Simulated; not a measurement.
# Layer-resolved density of states of CrGe₂N₄ monolayer

The density of states of CrGe₂N₄ monolayer, projected onto the atoms of each layer (PBE+U-D3(BJ), 18 × 18 k-points in the plane). Symbols along the top name the layers, the dashed line is the Fermi level. The brightest or darkest 1 % of values share one colour.

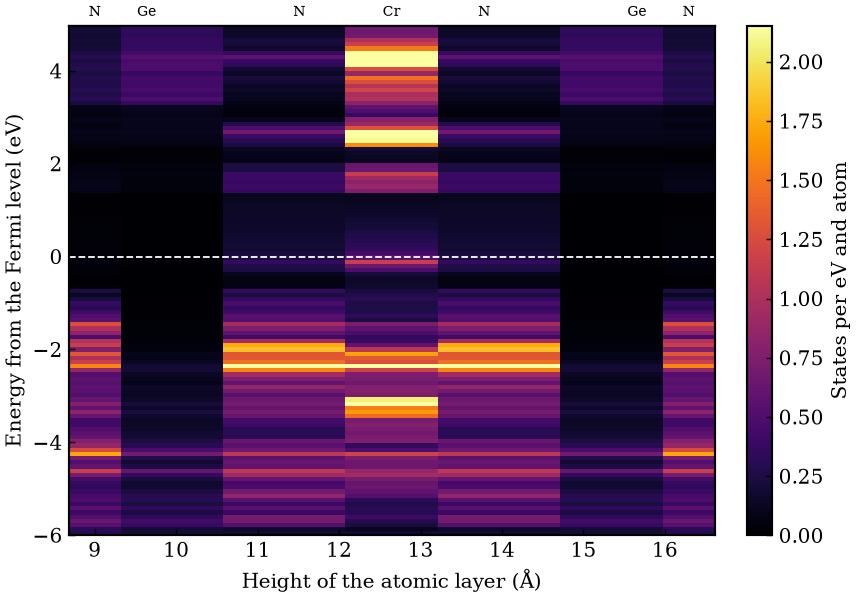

Within 1 eV of the Fermi level the Cr layer at 12.6 Å has the most states, 0.33 per eV and atom, and the Ge layers at 9.6 and 15.7 Å the fewest, 0.01. Whether such a sheet can be made isn't tested here.

Values given without a source come from calculations.

Cost of the run (SCF, bands and DOS, PBE+U-D3(BJ), spin-polarised, CrGe2N4, 7 atoms, k-mesh 18×18×1, cutoff 420 eV): 41 s of wall time on 4 threads of Intel Xeon Platinum 8488C (Sapphire Rapids), shared host.
